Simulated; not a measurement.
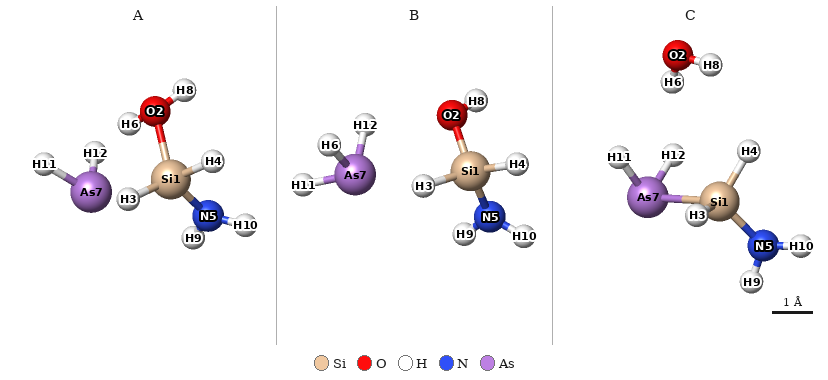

Three geometries of SiAsNH$_{8}$O: a saddle point and the two minima that it joins, in shuffled order. The picture is a ball-and-stick view, seen at a tilt. Sticks join atoms that are closer than about 1.2 times the sum of their covalent radii (a little more with hydrogen).

Stationary points at PBE0-D4/def2-TZVP, single-point energies with CCSD(T)/CBS, wB97M-V, B97M-V, r2SCAN0-D4 (def2-TZVPP where no basis is named). The energies are electronic, without zero-point or thermal terms, and both ends are the minima reached downhill from the saddle, with any fragments still in contact. CCSD(T)/CBS stands for a frozen-core estimate: MP2 correlation extrapolated from def2-TZVPP and def2-QZVPP, CCSD(T) minus MP2 from the smaller set.

### Identify the saddle point and describe the reaction.

Frame A is the saddle point. Counted by bonded pieces, B holds AsH₃ + SiH₅NO and C holds H₂O + SiAsH₆N. From B over the saddle to C, bonds form: Si1–As7 (3.79 → 2.84 → 2.36 Å), O2–H6 (3.26 → 1.06 → 0.96 Å). Bonds break: Si1–O2 (1.65 → 1.84 → 3.87 Å), H6–As7 (1.52 → 2.12 → 3.11 Å). The saddle has one imaginary mode, 392i cm⁻¹. With CCSD(T)/CBS the barrier is 193.9 kJ/mol from B and 112.6 kJ/mol from C, and C lies 81.2 kJ/mol above B.

| level | barrier from B (kJ/mol) | barrier from C (kJ/mol) | C less B (kJ/mol) |
| --- | --- | --- | --- |
| CCSD(T)/CBS | 193.9 | 112.6 | 81.2 |
| wB97M-V | 190.2 | 104.0 | 86.2 |
| B97M-V | 201.8 | 112.6 | 89.2 |
| r2SCAN0-D4 | 185.2 | 103.2 | 82.0 |

Against CCSD(T)/CBS, wB97M-V comes closest on the barrier from B (−3.6 kJ/mol) and r2SCAN0-D4 misses most (−8.6 kJ/mol).

Limits of the set-up: the start holds two separate molecules, 3.2 Å apart at their closest, whose relative position is a soft coordinate.

Wall time of the runs with 12 atoms in the input, where recorded: r2SCAN0-D4/def2-TZVPP (3 runs), 2.7 to 3.3 s each; B97M-V/def2-TZVPP (3 runs), 4.9 to 5.5 s each; wB97M-V/def2-TZVPP (3 runs), 4.7 to 5.5 s each; PBE0-D4/def2-TZVP vibrational analysis (3 runs), 97 s to 1.7 min each. They ran on 8 threads of Arm Neoverse V1. Launch command: `dft run in.yaml --threads 8 --pin off --events-out ev --progress --plain --max-ram 19148MiB`. The times give a sense of scale, and aren't a controlled comparison. The hosts were shared, so the times are rough. The program was a development build.
